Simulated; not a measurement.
Single-point calculation, with input and output: YIr$_{2}$Si$_{2}$

- system: YIr$_{2}$Si$_{2}$ (5 atoms in the cell)
- method: DFT, PBE, plane waves, PAW

The structure was built on a prototype by a generator; it need not be a known phase. The run did not end well. Figures and captions count atoms from 1; the log counts them from 0 in places.

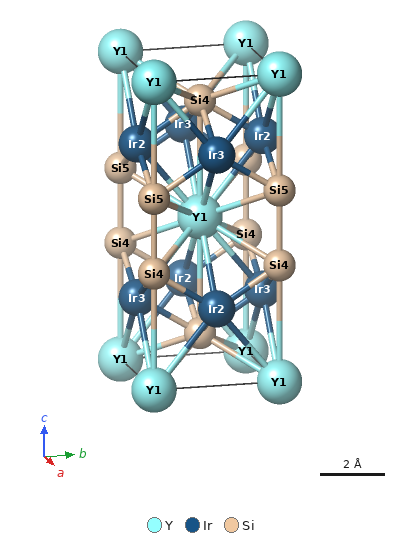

**Figure 1.** The structure as given in the input (ball-and-stick view of the cell 2 times as large as that of the calculation, set on its symmetry axes, seen slightly off an axis; atoms are numbered from 1 in the order of the input). An atom can appear more than once, as a periodic image.

**Input file**
```yaml
crystal:
  lattice:
    - [-2.0404133846, 2.0404133846, 4.9874973216]
    - [2.0404133846, -2.0404133846, 4.9874973216]
    - [2.0404133846, 2.0404133846, -4.9874973216]
  atoms:
    - { symbol: "Y", position: [0.0, 0.0, 0.0], spin: 0.2 }
    - { symbol: Ir, position: [0.75, 0.25, 0.5], spin: 0.2 }
    - { symbol: Ir, position: [0.25, 0.75, 0.5], spin: 0.2 }
    - { symbol: Si, position: [0.3784011143, 0.3784011143, 0.0], spin: 0.2 }
    - { symbol: Si, position: [0.6215988857, 0.6215988857, 0.0], spin: 0.2 }
basis:
  ecutwfc: 420
  ecutrho_ratio: 4
kpoints:
  mp_grid: { grid: [10, 10, 10] }
hamiltonian:
  xc: pbe
scf:
  occupations: { method: gaussian, width: 0.05 }
  algorithm: direct_min
  mixing: { algorithm: anderson, beta: 0.3, ndim: 4 }
output:
  forces: true
  stress: true
magnetization:
  spin_polarized: true
```

Hardware: 4 threads of Arm Neoverse V2, 24 GiB of memory available, shared host.

Command:
```bash
dft run input.yaml --threads 4 --pin off --max-ram 7168MiB --backend cpu --events-out ev --progress --plain --runs-dir out
```

**Output**
```
Engine: dft, aarch64-unknown-linux-gnu
Pseudopotentials: kind: paw
Pseudopotential: Y, paw, valence charge 11, recommended cutoff 420 eV (normal), Y.paw
Pseudopotential: Ir, paw, valence charge 17, recommended cutoff 420 eV (normal), Ir.paw
Pseudopotential: Si, paw, valence charge 4, recommended cutoff 420 eV (normal), Si.paw
Functional definition: PBE
  parameter kappa = 0.804
  parameter beta = 0.06672455060314922
  exchange = pbe_x(kappa = kappa, mu = beta*pi^2/3)
  correlation = pbe_c(beta = beta)
Crystal: 5 atoms, lattice volume = 83.058 Å³
Basis set: ecut = 420 eV, 1637 PW (Γ), exchange–correlation on 80×80×80 points (8 copies of the dense FFT grid, shifted against one another)
Bands: 33, of which v1, the nominal top of the filled ones, is band 27 counted from 1 (26 counted from 0)
Symmetry: 16 space group operations
Space group: I4/mmm (ITA 139), of the structure as read, at distance tolerance 4.4e-5 Å
Magnetic group: BNS 139.531 (UNI 1191), of the structure as read, at distance tolerance 4.4e-5 Å
k-points: 102 of 1000
Non-local potential: Y, projectors of the file, l = 0: 3, l = 1: 2, l = 2: 2, l = 3: 1
Non-local potential: Ir, projectors of the file, l = 0: 3, l = 1: 2, l = 2: 2, l = 3: 1
Non-local potential: Si, projectors of the file, l = 0: 2, l = 1: 2, l = 2: 2
PAW form: soft (Blöchl's): semilocal exchange-correlation on the pseudo side does not see the compensation charge
PAW one-centre angular grid: Y, 590 points (default); XC on 64 Gauss nodes
PAW one-centre angular grid: Ir, 590 points (default); XC on 64 Gauss nodes
PAW one-centre angular grid: Si, 110 points (default); XC on 64 Gauss nodes
Initial density: superposition of atomic densities (chi_scale 0.1, normalization cell, long waves kept (reshape's long-wave potential 0.00 eV rms))
Starting moments: Σ|m| = 1 μB on 5 of 5 sites
Initial wavefunctions: pseudopotential atomic-orbital guess
Functional: x = pbe(κ = 0.804, μ = 0.2195149727645171), c = pbe(β = 0.06672455060314922)
iter 1 solved again at ethr=6.85e-3 eV; its pass at ethr=1.00e-1 eV (dr2=3.63e0 eV) is discarded
SCF iter   1: F=—  HF=-28992.329240 eV  |F-HF|=—  |Δ(HF+E_count)|=         —  Δρ=3.40e-2 (↑3.40e-2 ↓2.79e-2)  dr2=3.64e0  dr2_m=3.46e-2  M=0.143 μB ∫|m|=0.143 μB  β_m=0.35  ethr=6.85e-3  ⟨swp⟩=2.3  Hψ=32547  notcnv=0
Mixer restart at iter 1: flushing history
preconditioner: auto → Kerker (q_TF=auto, 2.531 Å⁻¹)  [metal: Δε(μ)=0.021 eV  Ē_g=10.132 eV  σ=0.050 eV  W_gap=0.22  n_scr=32 (ndim 4)  ℏωp=24.1 eV  f_vac=0.000  D(μ)=2.38/eV (n_scr^D=14)]
spin=Collinear: Kerker preconditioning applied to the charge; magnetization (m = ρ↑ − ρ↓) channel mixes plain (no charge-response kernel on spin).
SCF iter   2: F=—  HF=-28993.864627 eV  |F-HF|=—  |Δ(HF+E_count)|=    1.54e0  Δρ=2.15e-2 (↑2.15e-2 ↓1.80e-2)  dr2=1.30e0  dr2_m=1.57e-2  M=0.114 μB ∫|m|=0.114 μB  β_m=0.40  ethr=6.85e-3  ⟨swp⟩=2.0  Hψ=13464  notcnv=0  κ⁻¹=1.0e0(r=1)
iter 3 solved again at ethr=1.96e-4 eV; its pass at ethr=2.45e-3 eV (dr2=1.04e-1 eV) is discarded
SCF iter   3: F=—  HF=-28995.823031 eV  |F-HF|=—  |Δ(HF+E_count)|=    1.96e0  Δρ=7.01e-3 (↑6.63e-3 ↓7.01e-3)  dr2=1.04e-1  dr2_m=1.18e-3  M=0.033 μB ∫|m|=0.035 μB  β_m=0.30  ethr=1.96e-4  ⟨swp⟩=2.1  Hψ=30682  notcnv=0  κ⁻¹=1.8e-4(r=2)
SCF iter   4: F=—  HF=-28996.290844 eV  |F-HF|=—  |Δ(HF+E_count)|=   4.68e-1  Δρ=3.12e-3 (↑3.12e-3 ↓2.94e-3)  dr2=2.82e-2  dr2_m=1.10e-4  M=0.010 μB ∫|m|=0.012 μB  ethr=1.96e-4  ⟨swp⟩=4.1  Hψ=18077  notcnv=0  defer=12
Mixer restart at iter 4: flushing history
SCF iter   5: F=—  HF=-28996.325875 eV  |F-HF|=—  |Δ(HF+E_count)|=   3.50e-2  Δρ=1.25e-3 (↑1.24e-3 ↓1.25e-3)  dr2=6.05e-3  dr2_m=1.13e-6  M=0.003 μB ∫|m|=0.004 μB  ethr=5.32e-5  ⟨swp⟩=4.4  Hψ=19917  notcnv=0  defer=15
SCF iter   6: F=—  HF=-28996.324005 eV  |F-HF|=—  |Δ(HF+E_count)|=   1.87e-3  Δρ=2.51e-4 (↑2.51e-4 ↓2.47e-4)  dr2=7.31e-4  dr2_m=3.06e-7  M=0.002 μB ∫|m|=0.002 μB  ethr=1.14e-5  ⟨swp⟩=3.0  Hψ=13177  notcnv=0  defer=10
SCF iter   7: F=—  HF=-28996.323815 eV  |F-HF|=—  |Δ(HF+E_count)|=   1.90e-4  Δρ=8.36e-5 (↑7.40e-5 ↓8.36e-5)  dr2=3.03e-5  dr2_m=1.19e-7  M=0.001 μB ∫|m|=0.001 μB  ethr=1.38e-6  ⟨swp⟩=2.8  Hψ=12683  notcnv=0
SCF iter   8: F=—  HF=-28996.323807 eV  |F-HF|=—  |Δ(HF+E_count)|=   7.89e-6  Δρ=1.03e-5 (↑1.03e-5 ↓8.82e-6)  dr2=3.22e-7  dr2_m=1.37e-8  M=0.000 μB ∫|m|=0.000 μB  ethr=5.71e-8  ⟨swp⟩=3.1  Hψ=13679  notcnv=0
Mixer restart at iter 8: flushing history
SCF iter   9: F=—  HF=-28996.323807 eV  |F-HF|=—  |Δ(HF+E_count)|=   8.39e-8  Δρ=1.80e-6 (↑1.52e-6 ↓1.80e-6)  dr2=8.67e-9  dr2_m=3.95e-10  M=0.000 μB ∫|m|=0.000 μB  β_m=1.00  ethr=6.08e-10  ⟨swp⟩=4.0  Hψ=15854  notcnv=0
iter 10 did not close the SCF: its close was put off for a magnetic moment that had not settled (scf_convergence_deferred on its scf_iter line)
SCF iter  10: F=-28996.323807 eV  HF=-28996.323807 eV  |F-HF|=1.74e-9  |Δ(HF+E_count)|=  2.73e-10  Δρ=1.02e-6 (↑9.32e-7 ↓1.02e-6)  dr2=2.60e-9  dr2_m=7.03e-11  M=0.000 μB ∫|m|=0.000 μB  β_m=0.30  ethr=1.64e-11  ⟨swp⟩=3.6  Hψ=14527  notcnv=0  κ⁻¹=1.0e0(r=1)
iter 11 did not close the SCF: its close was put off for a magnetic moment that had not settled (scf_convergence_deferred on its scf_iter line)
SCF iter  11: F=-28996.323807 eV  HF=-28996.323807 eV  |F-HF|=3.09e-10  |Δ(HF+E_count)|=  3.93e-10  Δρ=5.25e-7 (↑4.92e-7 ↓5.25e-7)  dr2=6.78e-10  dr2_m=6.76e-11  M=-0.000 μB ∫|m|=0.000 μB  β_m=0.52  ethr=4.91e-12  ⟨swp⟩=3.4  Hψ=15384  notcnv=0  κ⁻¹=9.3e-4(r=2)
SCF iter  12: F=-28996.323807 eV  HF=-28996.323807 eV  |F-HF|=1.31e-10  |Δ(HF+E_count)|=  1.82e-11  Δρ=2.03e-7 (↑1.53e-7 ↓2.03e-7)  dr2=1.79e-10  dr2_m=2.32e-12  M=-0.000 μB ∫|m|=0.000 μB  ethr=1.28e-12  ⟨swp⟩=2.7  Hψ=13037  notcnv=0
SCF 1 converged in 12 iterations: F = -28996.323807 eV  dr2 = 1.79e-10
  greatest PAW one-centre occupation: 1.000 electrons in one spin orbital (limit 2), on the Ir atom at site 2 (counted from 0), in its partial waves of l = 0
```

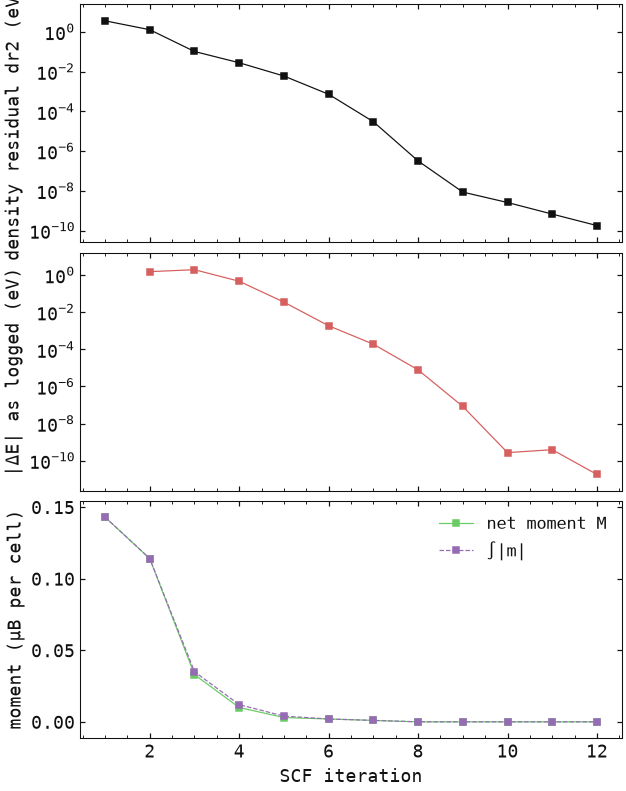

**Figure 2.** Convergence of the self-consistent field: density residual dr2, size of the energy change and magnetic moment against the SCF iteration. The run ended after 12 iterations. The net moment goes from 0.1 to 0.0 μB per cell, and ∫|m| falls to zero.

```
Step cancelled. What follows is not a result of the run: it is the report of the last solve that finished, which converged after 12 SCF iterations.
Magnetization: -0.0000 μB (26.5000 up, 26.5000 down)
Absolute magnetization: 0.0000 μB (∫|ρ↑−ρ↓|, with the PAW one-centre terms)
Spin contamination: 0.0000 ħ² per cell (⟨S²⟩ above its minimum at these occupations)
Per-site moments (μB) at R_I (Å): [(-3.7260196830185277e-7, 1.2911854224035004), (-7.256031005353865e-7, 0.9937514987798267), (-7.256031004925947e-7, 0.9937514987798267), (-1.2438074425101028e-9, 0.9937514987798267), (-1.2438074366726495e-9, 0.9937514987798267)]
Free energy (F): -28996.323807 eV
Harris-Foulkes:  -28996.323807 eV  (|F-HF|=1.31e-10)
Internal energy: -28996.320942 eV  (E = F + TS)
E sigma→0 (E₀):  -28996.322375 eV
Entropy (-TS):   -0.002865 eV (-0.573 meV/atom)
Fermi energy:    16.152280 eV
--- Per-component energies (eV) ---
  E_band       = -452.624270
  E_kinetic    = 1641.575505
  E_local      = -4390.562552  (includes V_loc(G=0)·N_el)
  E_nonlocal   = 244.089013
  E_hartree    = 1737.361776
  E_xc         = -825.033117
  E_vxc        = -900.019488  (∫ρ·V_xc dr)
  E_paw        = -22297.944593  (= ΣΔE_a)
  E_vpaw       = -522.431030  (= ΣTr[D̂ρ^β])
  E_aug_tail   = 0.000153  (compensation charges beyond the density's cutoff)
  E_ewald      = -5105.807127
  E_smearing   = -0.002865  (= −TS)
  E_closure    = 0.000000  (closes the sum)
  Σ components = -28996.323807   (vs F -28996.323807, Δ=0.00e0)
--- Forces (eV/Å), atoms counted from 1 ---
  atom   1  Y     -0.00000000     0.00000000     0.00000000
  atom   2  Ir    -0.00000000    -0.00000000     0.00000000
  atom   3  Ir     0.00000000     0.00000000     0.00000000
  atom   4  Si     0.00000000    -0.00000000    -0.00222703
  atom   5  Si     0.00000000    -0.00000000     0.00222703
  max |Σ_I F_I| component: 2.34e-17 eV/Å
--- Stress (GPa, compression-positive) ---
        0.026651      -0.000000       0.000000
       -0.000000       0.026651      -0.000000
       -0.000000      -0.000000       0.011752
  P = ⅓ Tr σ = 0.0217 GPa (0.217 kbar)
--- Band table (eV; the first three rows and the last of 204) ---
  k-point 0 ↑: bands = ["-76.2110", "-76.1920", "-33.2883", "-33.2883", "-33.0819", "-33.0819", "-33.0267", "-32.9807", "-26.4367", "-6.4534", "-6.4451", "-6.4451", "4.4038", "7.6322", "9.0895", "10.7362", "10.8747", "10.8747", "12.6736", "13.3966", "13.3966", "13.7677", "14.0431", "15.0373", "15.0373", "15.0557", "15.5367", "16.8011", "18.4205", "18.4205", "18.7438", "19.7003", "20.1884"]
  k-point 1 ↑: bands = ["-76.2101", "-76.1929", "-33.2908", "-33.2670", "-33.1045", "-33.0800", "-33.0244", "-32.9828", "-26.4358", "-6.4566", "-6.4533", "-6.4517", "4.6022", "7.7137", "9.2581", "10.5520", "11.0090", "11.0091", "12.2993", "12.8686", "13.7697", "13.7960", "14.0321", "14.6627", "14.8013", "14.9643", "15.4528", "16.9874", "17.2006", "18.8129", "19.3057", "20.0682", "20.4986"]
  k-point 2 ↑: bands = ["-76.2077", "-76.1953", "-33.2974", "-33.2109", "-33.1632", "-33.0750", "-33.0185", "-32.9883", "-26.4334", "-6.4839", "-6.4745", "-6.4476", "5.1348", "7.9162", "9.4645", "10.4000", "11.3782", "11.3955", "11.6530", "11.9040", "13.6097", "13.8016", "14.1770", "14.2196", "14.2696", "14.8042", "15.2848", "16.5240", "17.2130", "19.5206", "19.6812", "20.5139", "20.6146"]
  k-point 101 ↓: bands = ["-76.2110", "-76.1920", "-33.2883", "-33.2883", "-33.0819", "-33.0819", "-33.0273", "-32.9805", "-26.4352", "-6.4765", "-6.4425", "-6.4425", "5.5430", "5.9753", "9.4609", "10.7769", "10.8373", "10.8373", "11.8875", "12.5838", "12.9655", "12.9655", "15.1227", "15.6052", "15.6052", "15.8479", "16.8009", "17.8875", "18.3210", "19.6138", "19.7031", "19.7031", "19.7505"]
End of that report.
Error: SIGTERM received: cancelled by the caller after 8 completed passes of a stability check
```

**Outcome**

```json
{"quantity": "outcome", "value": "stopped at the time limit"}
{"quantity": "space group (tolerance 0.01 Å)", "value": "I4/mmm (139)"}
{"quantity": "wall time", "value": "64 s (CPU time 4.2 min)"}
{"quantity": "peak memory", "value": "1.5 GiB"}
```

Settings chosen away from the usual ones: scf.algorithm = "direct_min", magnetization = {"spin_polarized": true}, scf.mixing.algorithm = "anderson", scf.mixing.beta = 0.3, scf.mixing.ndim = 4. The run was cut off by its time limit, so the output is incomplete. The program warns: cancelled by the caller after 8 completed passes of a stability check.
